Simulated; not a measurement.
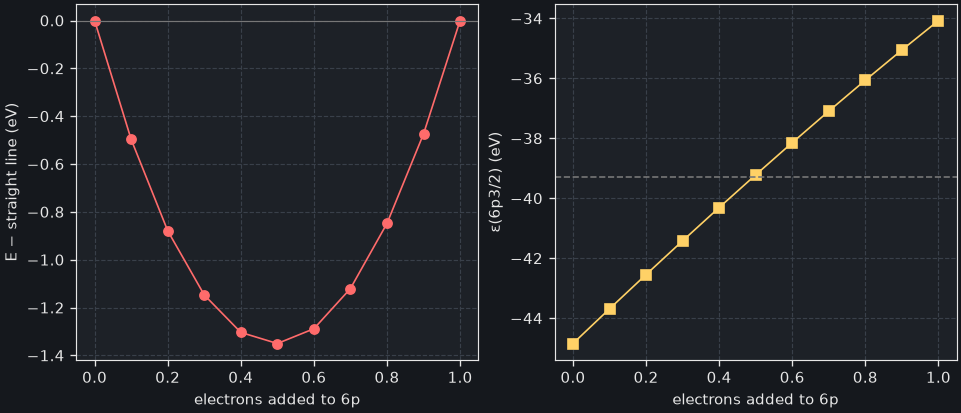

Computed with the in-house radial solver: Dirac Kohn-Sham, PBE, spin-unpolarised, spherical densities, point nucleus. The occupation of the 6p shell is varied from Sg⁺ ([Xe] 4f14 5d10 5f14 6s2 6p5 6d4 7s2 (6p1/2: 2, 6p3/2: 3, 6d3/2: 4)) to Sg ([Rn] 5f14 6d4 7s2 (6d3/2: 4)), with spherical fractional occupations. The plot shows the total energy less the straight line between the end points, and the eigenvalue of 6p3/2 (the dashed line is minus the energy to take the whole electron out).

> Describe the curve.

The curve is convex (below the straight line), with the largest deviation among the points computed, −1.35 eV, at 0.5. The end points differ by 39.3 eV, the energy to take the electron out. The eigenvalue, which is the slope of the energy (Janak's theorem), moves from −44.8 eV at 0 to −34.1 eV at 1; for a straight line it would stay constant, and a parabola would sag by an eighth of this change, scaled to a whole electron, 1.35 eV. Convexity is the mark of the delocalisation error, which puts fractional charges too low; for p, d and f shells the spherical spreading of the fraction adds to it. The shell lies under occupied ones, so the straight line is a guide here rather than an exact condition.

Timing: 11 timed runs behind this needed 0.22 to 0.25 s of wall time each (median 0.24 s), on one thread (processor not recorded).
